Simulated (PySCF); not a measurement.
```xyz
11

C    -1.8882    0.1455    0.0223
C    -0.4233   -0.0578    0.0151
N     0.2097   -1.1789    0.1445
C     1.5380   -0.8715    0.0744
C     1.6468    0.4730   -0.1011
Cl    2.9751    1.5137   -0.2656
O     0.4011    1.0030   -0.1408
H    -2.2092    0.5944   -0.9163
H    -2.3740   -0.8155    0.1540
H    -2.1696    0.8141    0.8342
H     2.2989   -1.6174    0.1533
```

Geometry: GFN2-xTB.

All numbers below come from PySCF, PBE0/def2-SVPD, SCF density, gas phase.

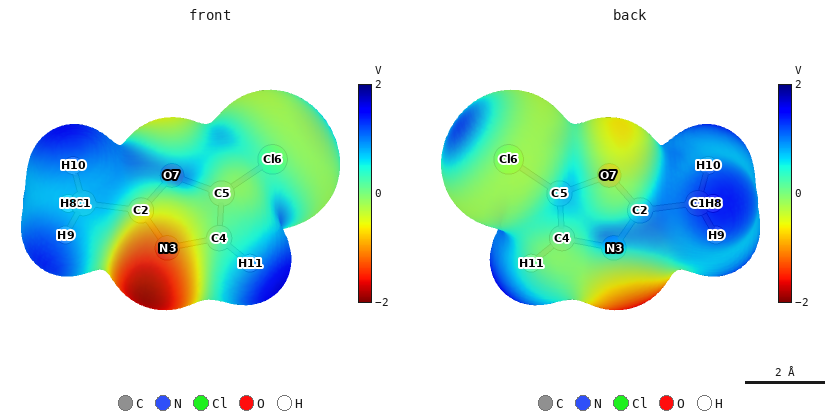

C$_{4}$H$_{4}$ClNO (SMILES Cc1ncc(Cl)o1). The molecular electrostatic potential painted on the density surface at 0.004 e/bohr³, seen from the front and from behind; red is negative and blue positive.

**Which sites attract a positive test charge, and which a negative one?**

A positive charge is drawn to the negative regions and a negative charge to the positive ones. The most negative region (about −1.9 V) lies over N3, the most positive (about +1.6 V) over H11. Cl6 shows a σ-hole: about +1.2 V at the tip opposite its bond, against about −0.2 V on its flanks. N3 is a likely acceptor of a hydrogen bond.

**What dipole moment does the calculation give?**

Its dipole moment is 1.08 D.

Cost: the TDDFT PBE0/def2-SVPD run behind this (11 atoms in its input) took 29 s of wall time on one thread of Arm Neoverse V1, with a peak memory of 0.73 GiB. The host was shared with other jobs, which can slow a run.
